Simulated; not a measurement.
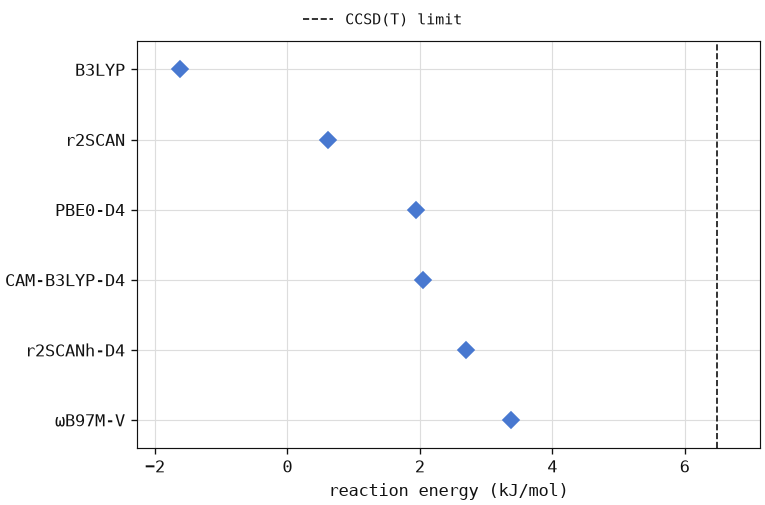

Electronic reaction energy of GaHOCl₂ ([OH][Ga]([Cl])[Cl]) + HO ([OH]) [doublet] → GaOCl₂ ([O][Ga]([Cl])[Cl]) [doublet] + H₂O (O) (SMILES in brackets) at several levels (functionals in def2-TZVPP unless a basis is named), isolated molecules at PBE0-D4 triple-zeta geometries, minima by their frequencies, no zero-point or thermal terms. The line is frozen-core CCSD(T) at the basis limit (MP2 extrapolated from triple and quadruple zeta, plus CCSD(T) less MP2 in a smaller set). No dispersion term is added to B3LYP and r2SCAN.

**Which level comes closest to the line (CCSD(T) limit), and which misses most?**

Closest ωB97M-V (3.4 kJ/mol), against 6.5 kJ/mol; farthest B3LYP (−1.6 kJ/mol).

**Give the values.**

```
        level  kJ/mol  less CCSD(T) limit
        B3LYP    −1.6                −8.1
       r2SCAN     0.6                −5.9
      PBE0-D4     1.9                −4.6
 CAM-B3LYP-D4     2.0                −4.4
   r2SCANh-D4     2.7                −3.8
      ωB97M-V     3.4                −3.1
CCSD(T) limit     6.5                 0.0
```

Note: no scalar relativity up to krypton; outer-core shells are correlated without core-valence functions, which makes the correlated values less sure.
